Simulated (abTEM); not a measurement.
# How MgBr₂ diffracts electrons along [210]

MgBr₂ in the trigonal space group P3̄m1, a = 3.892 Å and c = 7.069 Å. A parallel beam of 100 keV electrons enters along [210]; the intensities behind ever thicker crystals come from a multislice simulation (abTEM) with the atoms at rest. Each diffracted beam stands for itself alone; its equivalents by symmetry are as strong.

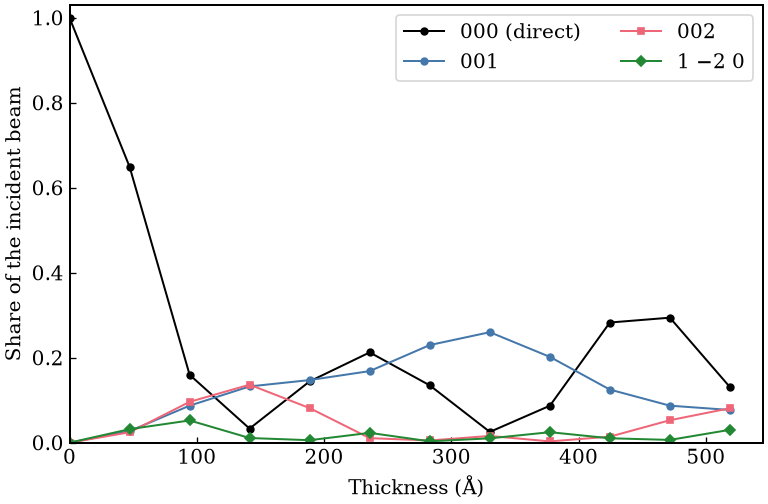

The direct beam falls to 3 % near 142 Å and is back at 21 % near 236 Å. This swing comes from repeated scattering: what leaves the direct beam returns to it further down. The strongest diffracted beam, 001, reaches 26.0 % at 330 Å. The potential includes the change by bonding. With free atoms instead, the largest difference among the thicknesses shown is on 000 at 472 Å: 26.8 instead of 29.4 %. The points lie 47 Å apart, so quicker swings would not show.

The run (abTEM, diffraction pattern, MgBr2) took 23 s on 1 thread of Intel Xeon at 2.80GHz (Skylake/Cascade Lake), shared host.
